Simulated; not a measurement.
**Nudged elastic band of ZrH2SCl3F**

System: ZrH2SCl3F.
Method: RKS B3LYP/def2-SVP.

It belongs to a series of runs on one base structure; here: band between the two ends. Figures and captions count atoms from 1; the log counts them from 0 in places.

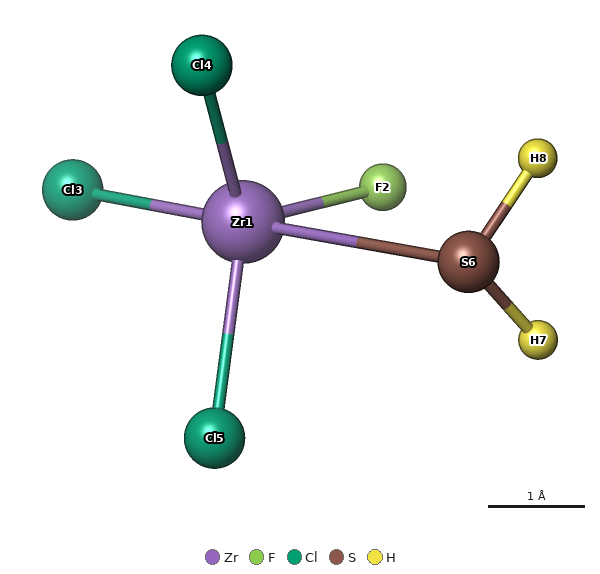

The input geometry (ball-and-stick view, seen at a tilt; atoms are numbered from 1 in the order of the input). Sticks mark near contacts. Bond lengths as drawn: Cl–Zr 2.35 to 2.37 Å, F–Zr 1.90 Å, H–S 1.35 Å and S–Zr 3.02 Å.

**Input file**
```yaml
crystal:
  periodic: [false, false, false]
  atoms:
    - { symbol: Zr, position_ang: [0.011763, -0.03629, -0.120604] }
    - { symbol: F, position_ang: [0.194063, -0.410716, 1.737341] }
    - { symbol: Cl, position_ang: [2.275651, -0.003862, -0.76192] }
    - { symbol: Cl, position_ang: [-0.666297, 2.170039, -0.65232] }
    - { symbol: Cl, position_ang: [-0.832834, -1.807022, -1.449885] }
    - { symbol: S, position_ang: [-2.867016, -0.111424, 0.802367] }
    - { symbol: H, position_ang: [-2.840545, -1.288214, 1.471222] }
    - { symbol: H, position_ang: [-2.743484, 0.614688, 1.938397] }
basis:
  gaussian: { orbitals: def2-SVP }
hamiltonian:
  xc: b3lyp
neb:
  order_check: false
  images: 7
  f_tol: 0.05
  max_iterations: 60
  final_atoms:
    - { symbol: Zr, position_ang: [-0.58559421, 0.01965413, -0.30239696] }
    - { symbol: F, position_ang: [-0.54345504, 1.05104633, 1.87329986] }
    - { symbol: Cl, position_ang: [1.42558605, -0.96537921, 0.41088399] }
    - { symbol: Cl, position_ang: [-0.52408571, 2.22995558, -1.08526232] }
    - { symbol: Cl, position_ang: [-0.99875634, -1.21220078, -2.25172688] }
    - { symbol: S, position_ang: [-2.66190353, -0.6347755, 1.00666285] }
    - { symbol: H, position_ang: [-2.24317713, -1.91164279, 1.19329993] }
    - { symbol: H, position_ang: [-1.3373131, 0.55054124, 2.11983753] }
  initial_path:
    images:
      - { positions_ang: [[0.011763, -0.03629, -0.120604], [0.194063, -0.410716, 1.737341], [2.275651, -0.003862, -0.76192], [-0.666297, 2.170039, -0.65232], [-0.832834, -1.807022, -1.449885], [-2.867016, -0.111424, 0.802367], [-2.840545, -1.288214, 1.471222], [-2.743484, 0.614688, 1.938397]] }
      - { positions_ang: [[0.00768325, -0.02091634, -0.09124284], [0.1481804, -0.31455396, 1.88456264], [2.29823007, 0.0188999, -0.78558275], [-0.80823215, 2.14687814, -0.6866013], [-0.91445089, -1.86364623, -1.30751757], [-2.82597022, -0.09459182, 0.82970771], [-2.99229879, -1.19439676, 1.12972175], [-2.38184066, 0.44952608, 1.99155036]] }
      - { positions_ang: [[0.0036035, -0.00554268, -0.06188169], [0.10229779, -0.21839193, 2.03178428], [2.32080913, 0.04166181, -0.80924551], [-0.95016731, 2.12371727, -0.7208826], [-0.99606778, -1.92027046, -1.16515013], [-2.78492444, -0.07775964, 0.85704843], [-3.14405258, -1.10057953, 0.78822149], [-2.02019732, 0.28436416, 2.04470373]] }
      - { positions_ang: [[-0.00047625, 0.00983098, -0.03252053], [0.05641519, -0.12222989, 2.17900592], [2.3433882, 0.06442371, -0.83290826], [-1.09210246, 2.10055641, -0.75516389], [-1.07768468, -1.97689469, -1.0227827], [-2.74387865, -0.06092747, 0.88438914], [-3.29580637, -1.00676229, 0.44672124], [-1.65855398, 0.11920223, 2.09785709]] }
      - { positions_ang: [[-0.004556, 0.02520464, -0.00315937], [0.01053258, -0.02606785, 2.32622756], [2.36596726, 0.08718561, -0.85657101], [-1.23403762, 2.07739555, -0.78944519], [-1.15930157, -2.03351892, -0.88041527], [-2.70283287, -0.04409529, 0.91172985], [-3.44756015, -0.91294506, 0.10522098], [-1.29691063, -0.04595969, 2.15101045]] }
      - { positions_ang: [[-0.14981555, 0.02381702, -0.07796877], [-0.12796432, 0.24321069, 2.21299563], [2.13087196, -0.17595559, -0.53970726], [-1.05654964, 2.11553555, -0.86339947], [-1.11916526, -1.82818938, -1.22324317], [-2.69260054, -0.19176534, 0.9354631], [-3.1464644, -1.16261949, 0.37724072], [-1.30701125, 0.10316555, 2.14321722]] }
      - { positions_ang: [[-0.2950751, 0.02242939, -0.15277816], [-0.26646123, 0.51248924, 2.09976371], [1.89577666, -0.4390968, -0.22284351], [-0.87906166, 2.15367556, -0.93735375], [-1.07902895, -1.62285985, -1.56607108], [-2.6823682, -0.33943539, 0.95919635], [-2.84536864, -1.41229392, 0.64926046], [-1.31711187, 0.25229078, 2.13542399]] }
      - { positions_ang: [[-0.44033466, 0.02104176, -0.22758756], [-0.40495813, 0.78176778, 1.98653178], [1.66068135, -0.702238, 0.09402024], [-0.70157368, 2.19181557, -1.01130804], [-1.03889264, -1.41753032, -1.90889898], [-2.67213587, -0.48710545, 0.9829296], [-2.54427288, -1.66196836, 0.9212802], [-1.32721248, 0.40141601, 2.12763076]] }
      - { positions_ang: [[-0.58559421, 0.01965413, -0.30239696], [-0.54345504, 1.05104633, 1.87329986], [1.42558605, -0.96537921, 0.41088399], [-0.52408571, 2.22995558, -1.08526232], [-0.99875634, -1.21220078, -2.25172688], [-2.66190353, -0.6347755, 1.00666285], [-2.24317713, -1.91164279, 1.19329993], [-1.3373131, 0.55054124, 2.11983753]] }
```

Machine: 4 threads of Intel Xeon (Granite Rapids), 32 GiB of memory available, shared host.

Command:
```bash
dft run input.yaml --threads 4 --pin off --max-ram 5120MiB --backend cpu --events-out ev --progress --plain --runs-dir out
```

**Output**
```
Engine: dft, x86_64-unknown-linux-gnu
Functional definition: B3LYP
  parameter a0 = 0.2
  parameter ax = 0.72
  parameter ac = 0.81
  exchange = (1 - a0 - ax)*slater_x + ax*b88_x + a0*exact_x
  correlation = (1 - ac)*vwn_rpa_c + ac*lyp_c
1288 factors; integrals over basis functions are off by at most 2.5e-4 eV
mean field evaluation 1: about -52424.0009 eV, gradient 4.1e1 eV
mean field evaluation 2: about -52399.9754 eV, gradient 1.3e2 eV
mean field evaluation 4: about -52427.2526 eV, gradient 4.0e0 eV
mean field evaluation 8: about -52427.3192 eV, gradient 3.9e-1 eV
mean field evaluation 16: about -52427.3197 eV, gradient 1.4e-5 eV
mean field -52427.31967421 eV, -1926.6684615135 hartree, gradient 1.5e-5 eV, S^2 0.000000; 0 other end points of the search recorded, 0 dependent functions left out
the calculation of the forces begins
reference -52427.32002674 eV, -1926.6684744689 hartree; 45, 45 occupied and 82, 82 virtual orbitals, 1288 factors
1290 factors; integrals over basis functions are off by at most 1.0e-3 eV
mean field evaluation 32: about -52426.3109 eV, gradient 1.5e-4 eV
mean field -52426.31088591 eV, -1926.6313892274 hartree, gradient 2.2e-5 eV, S^2 0.000000; 0 other end points of the search recorded, 0 dependent functions left out
[... from here on the field's lines of each further geometry are left out, up to the last ...]
NEB iter   1: max|band force component| = 1.578e1 eV/Å  barrier→ = 4.1333 eV  barrier← = 3.1245 eV  Δτ_max = 0.2000 Å  (264 SCF iters)
NEB iter   2: max|band force component| = 5.955e0 eV/Å  barrier→ = 2.3253 eV  barrier← = 1.3165 eV  Δτ_max = 0.2000 Å  (248 SCF iters)
NEB iter   3: max|band force component| = 2.662e0 eV/Å  barrier→ = 1.5544 eV  barrier← = 0.5456 eV  Δτ_max = 0.2000 Å  (228 SCF iters)
NEB iter   4: max|band force component| = 1.597e0 eV/Å  barrier→ = 1.2003 eV  barrier← = 0.1915 eV  Δτ_max = 0.1999 Å  (219 SCF iters)
NEB iter   5: max|band force component| = 1.539e0 eV/Å  barrier→ = 1.1067 eV  barrier← = 0.0980 eV  Δτ_max = 0.1986 Å  (216 SCF iters)
NEB iter   6: max|band force component| = 1.379e0 eV/Å  barrier→ = 1.0978 eV  barrier← = 0.0890 eV  Δτ_max = 0.1999 Å  (220 SCF iters)
NEB iter   7: max|band force component| = 1.293e0 eV/Å  barrier→ = 1.0975 eV  barrier← = 0.0887 eV  Δτ_max = 0.1971 Å  (228 SCF iters)
NEB iter   8: max|band force component| = 8.549e-1 eV/Å  barrier→ = 1.0921 eV  barrier← = 0.0833 eV  Δτ_max = 0.1966 Å  (221 SCF iters)
NEB iter   9: max|band force component| = 3.932e-1 eV/Å  barrier→ = 1.0872 eV  barrier← = 0.0784 eV  CI = image 6  Δτ_max = 0.1993 Å  (227 SCF iters)
NEB iter  10: max|band force component| = 1.903e-1 eV/Å  barrier→ = 1.0869 eV  barrier← = 0.0782 eV  CI = image 6  Δτ_max = 0.1962 Å  (221 SCF iters)
NEB iter  11: max|band force component| = 1.685e-1 eV/Å  barrier→ = 1.0845 eV  barrier← = 0.0757 eV  CI = image 6  Δτ_max = 0.1987 Å  (226 SCF iters)
NEB iter  12: max|band force component| = 2.722e-1 eV/Å  barrier→ = 1.0811 eV  barrier← = 0.0723 eV  CI = image 6  Δτ_max = 0.0979 Å  (225 SCF iters)
NEB iter  13: max|band force component| = 2.372e-1 eV/Å  barrier→ = 1.0782 eV  barrier← = 0.0694 eV  CI = image 6  Δτ_max = 0.0990 Å  (221 SCF iters)
NEB iter  14: max|band force component| = 1.733e-1 eV/Å  barrier→ = 1.0759 eV  barrier← = 0.0671 eV  CI = image 6  Δτ_max = 0.0316 Å  (226 SCF iters)
NEB iter  15: max|band force component| = 9.234e-2 eV/Å  barrier→ = 1.0746 eV  barrier← = 0.0658 eV  CI = image 6  Δτ_max = 0.0256 Å  (226 SCF iters)
NEB iter  16: max|band force component| = 2.757e-2 eV/Å  barrier→ = 1.0738 eV  barrier← = 0.0650 eV  CI = image 6  Δτ_max = 0.0208 Å  (224 SCF iters)
NEB iter  17: max|band force component| = 4.149e-2 eV/Å  barrier→ = 1.0730 eV  barrier← = 0.0642 eV  CI = image 6  Δτ_max = 0.0209 Å  (32 SCF iters)
NEB iter  18: max|band force component| = 6.058e-2 eV/Å  barrier→ = 1.0723 eV  barrier← = 0.0635 eV  CI = image 6  Δτ_max = 0.0610 Å  (32 SCF iters)
NEB iter  19: max|band force component| = 2.858e-2 eV/Å  barrier→ = 1.0717 eV  barrier← = 0.0629 eV  CI = image 6  Δτ_max = 0.0270 Å  (226 SCF iters)
NEB iter  20: max|band force component| = 4.558e-2 eV/Å  barrier→ = 1.0710 eV  barrier← = 0.0622 eV  CI = image 6  Δτ_max = 0.0255 Å  (33 SCF iters)
NEB iter  21: max|band force component| = 5.759e-2 eV/Å  barrier→ = 1.0704 eV  barrier← = 0.0616 eV  CI = image 6  Δτ_max = 0.0729 Å  (33 SCF iters)
NEB iter  22: max|band force component| = 3.601e-2 eV/Å  barrier→ = 1.0700 eV  barrier← = 0.0612 eV  CI = image 6  Δτ_max = 0.0283 Å  (225 SCF iters)
the calculation of the forces begins
reference -52426.29475798 eV, -1926.6307965369 hartree; 45, 45 occupied and 82, 82 virtual orbitals, 1290 factors
1290 factors; integrals over basis functions are off by at most 9.5e-4 eV
mean field evaluation 1152: about -52412.2157 eV, gradient 8.3e1 eV
mean field -52426.24994240 eV, -1926.6291495945 hartree, gradient 1.3e-5 eV, S^2 0.000000; 1 other end points of the search recorded, 0 dependent functions left out
the calculation of the forces begins
reference -52426.25029744 eV, -1926.6291626423 hartree; 45, 45 occupied and 82, 82 virtual orbitals, 1290 factors
NEB iter  23: max|band force component| = 3.601e-2 eV/Å  barrier→ = 1.0697 eV  barrier← = 0.0609 eV  CI = image 6  Δτ_max = 0.0000 Å  (240 SCF iters)
```

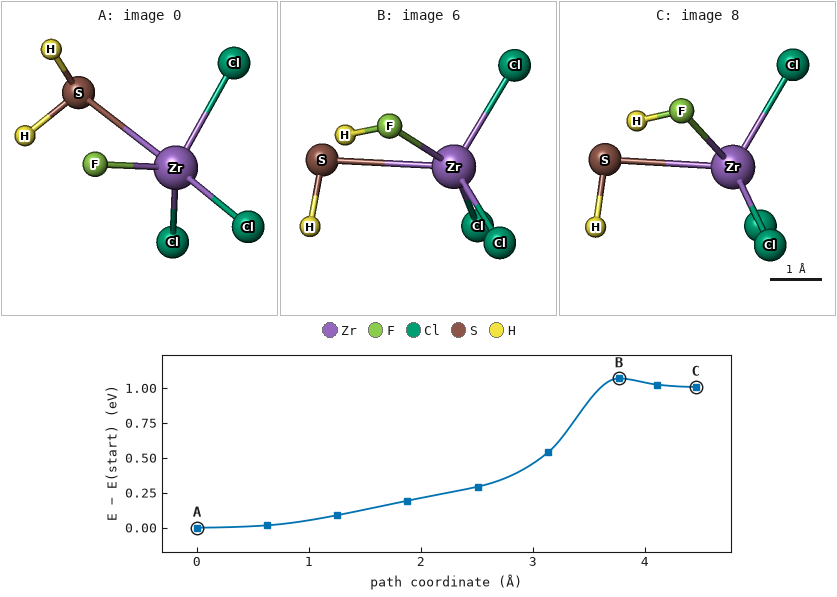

Images of the last band (counted from 0; ball-and-stick, seen at a tilt) above the energy along the path; the line is a cubic interpolation that uses the forces. The highest image is number 6, 1.070 eV above the start and 0.061 eV above the end (the climbing image); the end lies 1.009 eV above the start. The path is 4.45 Å long. The band converged in 23 iterations.

```
Total energy: -52426.25029744 eV, -1926.6291626423 hartree
Atom 0 at    -0.489697     0.112996    -0.246267 Å, force     0.003724    -0.015042     0.003331 eV/Å
Atom 1 at    -0.500960     0.797044     1.852229 Å, force    -0.016256     0.015143    -0.002715 eV/Å
Atom 2 at     1.617439    -0.834259     0.165780 Å, force    -0.001623    -0.002373    -0.007314 eV/Å
Atom 3 at    -0.441042     2.283794    -1.112985 Å, force     0.002016     0.005600     0.005088 eV/Å
Atom 4 at    -1.157536    -1.187078    -2.086142 Å, force     0.001913    -0.000506     0.001275 eV/Å
Atom 5 at    -2.701836    -0.535425     1.092122 Å, force    -0.012755     0.005879    -0.005997 eV/Å
Atom 6 at    -2.303713    -1.805579     1.351381 Å, force     0.008261     0.004590     0.003139 eV/Å
Atom 7 at    -1.491354     0.295707     1.948481 Å, force     0.014722    -0.013291     0.003193 eV/Å
Dipole moment:    -0.195665    -0.172318     0.317877 e Å
this run last wrote the band of iteration 23 to [file]; this run last wrote the band within `neb.f_tol` of iteration 22 to [file]
```

**The last band as extended XYZ (Å, eV, eV/Å)**
```
8
Properties=species:S:1:pos:R:3:forces:R:3 image=0 energy=-52427.31967
Zr    0.0118   -0.0363   -0.1206   -0.0003   0.0016  -0.0053
F     0.1941   -0.4107    1.7373   -0.0001  -0.0035   0.0058
Cl    2.2757   -0.0039   -0.7619   -0.0004  -0.0005  -0.0001
Cl   -0.6663    2.1700   -0.6523   -0.0026   0.0001   0.0017
Cl   -0.8328   -1.8070   -1.4499    0.0006  -0.0004  -0.0003
S    -2.8670   -0.1114    0.8024    0.0005  -0.0012  -0.0035
H    -2.8405   -1.2882    1.4712    0.0015  -0.0052  -0.0001
H    -2.7435    0.6147    1.9384    0.0008   0.0091   0.0019
8
Properties=species:S:1:pos:R:3:forces:R:3 image=1 energy=-52427.30294
Zr   -0.0095    0.0364   -0.1270    0.0065  -0.0038   0.0010
F     0.1492   -0.1497    1.7641    0.0101  -0.0321   0.0020
Cl    2.2645   -0.1282   -0.7056    0.0055   0.0253  -0.0176
Cl   -0.5970    2.2061   -0.8498   -0.0131  -0.0086   0.0198
Cl   -0.9179   -1.7552   -1.3909    0.0100  -0.0213   0.0085
S    -2.8767   -0.0467    0.8949    0.0032   0.0115  -0.0052
H    -2.8636   -1.3633    1.2083   -0.0129   0.0106   0.0015
H    -2.6178    0.3277    2.1706   -0.0093   0.0183  -0.0100
8
Properties=species:S:1:pos:R:3:forces:R:3 image=2 energy=-52427.23023
Zr   -0.0624    0.1306   -0.1483    0.0152  -0.0230   0.0019
F     0.0740    0.1662    1.7586    0.0286  -0.0757   0.0077
Cl    2.2012   -0.3259   -0.5899    0.0281   0.0587  -0.0461
Cl   -0.4842    2.2756   -1.0173   -0.0360  -0.0082   0.0310
Cl   -1.0499   -1.5796   -1.4813    0.0288  -0.0477   0.0342
S    -2.8727   -0.1540    0.9979   -0.0091   0.0392  -0.0068
H    -2.7416   -1.4912    1.1618   -0.0317   0.0304  -0.0109
H    -2.5332    0.1056    2.2832   -0.0238   0.0264  -0.0109
8
Properties=species:S:1:pos:R:3:forces:R:3 image=3 energy=-52427.12565
Zr   -0.1331    0.2052   -0.1702    0.0239  -0.0280  -0.0315
F    -0.0296    0.4902    1.7241    0.0401  -0.0609   0.0416
Cl    2.0908   -0.5161   -0.4196    0.0384   0.0578  -0.0590
Cl   -0.3759    2.3177   -1.1641   -0.0248  -0.0011   0.0147
Cl   -1.1607   -1.4096   -1.6091    0.0249  -0.0416   0.0485
S    -2.8289   -0.3111    1.0614   -0.0194   0.0350  -0.0209
H    -2.5942   -1.6351    1.2190   -0.0357   0.0286  -0.0142
H    -2.4371   -0.0140    2.3229   -0.0474   0.0102   0.0207
8
Properties=species:S:1:pos:R:3:forces:R:3 image=4 energy=-52427.02577
Zr   -0.2262    0.2358   -0.2032    0.0695   0.0060  -0.0034
F    -0.1734    0.7726    1.6501    0.0429  -0.0126   0.0078
Cl    1.9267   -0.7121   -0.2031    0.0401   0.0518  -0.0716
Cl   -0.3184    2.3077   -1.2989    0.0256   0.0035  -0.0263
Cl   -1.2510   -1.2885   -1.7473   -0.0208  -0.0347   0.0506
S    -2.7617   -0.4452    1.1186    0.0037  -0.0037  -0.0162
H    -2.4221   -1.7344    1.3587   -0.0394   0.0093  -0.0288
H    -2.2425   -0.0086    2.2897   -0.1216  -0.0197   0.0880
8
Properties=species:S:1:pos:R:3:forces:R:3 image=5 energy=-52426.78049
Zr   -0.3381    0.2082   -0.2000    0.1795   0.1153   0.0288
F    -0.3260    0.8314    1.6706    0.1834   0.0467  -0.1775
Cl    1.7535   -0.8266    0.0511    0.1438  -0.0028  -0.1215
Cl   -0.3925    2.3133   -1.2228    0.0810   0.0527  -0.0993
Cl   -1.2040   -1.2145   -1.9253   -0.0549   0.0202   0.1582
S    -2.7365   -0.4990    1.1387   -0.0208   0.0057   0.0599
H    -2.3307   -1.7670    1.3954   -0.0154   0.0192   0.0342
H    -1.8944    0.0814    2.0569   -0.4966  -0.2570   0.1172
8
Properties=species:S:1:pos:R:3:forces:R:3 image=6 energy=-52426.24994
Zr   -0.4897    0.1130   -0.2463    0.0037  -0.0150   0.0033
F    -0.5010    0.7970    1.8522   -0.0163   0.0151  -0.0027
Cl    1.6174   -0.8343    0.1658   -0.0016  -0.0024  -0.0073
Cl   -0.4410    2.2838   -1.1130    0.0020   0.0056   0.0051
Cl   -1.1575   -1.1871   -2.0861    0.0019  -0.0005   0.0013
S    -2.7018   -0.5354    1.0921   -0.0128   0.0059  -0.0060
H    -2.3037   -1.8056    1.3514    0.0083   0.0046   0.0031
H    -1.4914    0.2957    1.9485    0.0147  -0.0133   0.0032
8
Properties=species:S:1:pos:R:3:forces:R:3 image=7 energy=-52426.29440
Zr   -0.5515    0.0469   -0.2855   -0.0026  -0.0227  -0.0133
F    -0.4995    0.8734    1.9166    0.0387   0.0448  -0.0010
Cl    1.5456   -0.8689    0.2561   -0.0471  -0.0157   0.0197
Cl   -0.5032    2.2530   -1.0674   -0.0205  -0.0090   0.0120
Cl   -1.0678   -1.2107   -2.1917    0.0172   0.0030  -0.0377
S    -2.6997   -0.5635    1.0047    0.0090  -0.0216   0.0015
H    -2.3153   -1.8366    1.2724    0.0013  -0.0058  -0.0248
H    -1.3774    0.4336    2.0594    0.0040   0.0269   0.0436
8
Properties=species:S:1:pos:R:3:forces:R:3 image=8 energy=-52426.31089
Zr   -0.5856    0.0197   -0.3024    0.0051  -0.0111   0.0041
F    -0.5435    1.0510    1.8733   -0.0216  -0.0112   0.0236
Cl    1.4256   -0.9654    0.4109    0.0083  -0.0017  -0.0041
Cl   -0.5241    2.2300   -1.0853    0.0000   0.0050  -0.0117
Cl   -0.9988   -1.2122   -2.2517   -0.0008   0.0047  -0.0020
S    -2.6619   -0.6348    1.0067   -0.0161  -0.0050   0.0027
H    -2.2432   -1.9116    1.1933    0.0018   0.0004  -0.0018
H    -1.3373    0.5505    2.1198    0.0233   0.0189  -0.0109
```

**Summary**

| quantity | value |
| --- | --- |
| outcome | converged |
| highest image above the start | 1.070 eV |
| highest image above the end | 0.061 eV |
| wall time | 3.4 min (CPU time 13 min) |
| peak memory | 0.41 GiB |

**Remarks**

Whether the highest image is a saddle point, and of what order, was not checked.
